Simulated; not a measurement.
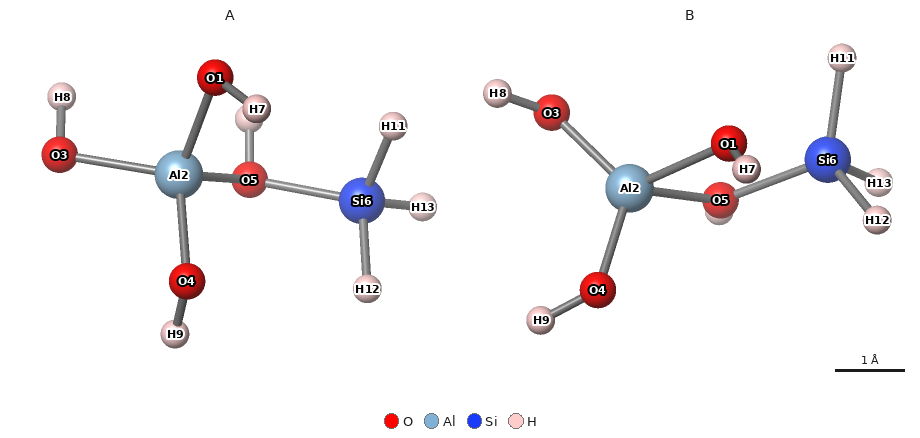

Two geometries of AlSiH7O4 (coarse preliminary run), drawn at one scale. One is the start of a relaxation, the other its converged end. Style: ball-and-stick. Shown from a free direction.

These are results of an electronic-structure code, RKS PBE-D4/def2-SVP, not measurements. (force threshold 0.03 eV/Å; at most 200 steps)

> Which of the two is the end point?

Structure B is the relaxed one. The start comes from a force field. The energy falls by 39.2 kcal/mol in 24 accepted moves (27 points after the start). The largest force component goes from 4.3 to 0.016 eV/Å. The line search rejected the trial steps at points 17, 20, 21 of the run, counted from 0. The largest move after the best rigid fit is that of an H atom, 1.44 Å. Largest moves by element: H 1.44 Å, O 1.27 Å, Si 0.67 Å, Al 0.27 Å. Near-neighbour distances that change, for instance: O–Si 3.466 → 2.092 Å, Al–O 1.814 → 1.727 Å, H–Si 1.447 → 1.531 Å, O–Si 1.733 → 1.811 Å. Bond angles that change, for instance: O–Al–O 109.5° → 79.1°, Al–O–H 106.0° → 134.1°, O–Si–H 111.2° → 91.0°. Among other motions, groups turn about Al–O by about 25°. Cost: 39 s on 4 threads of Arm Neoverse V2, with other jobs on the host.
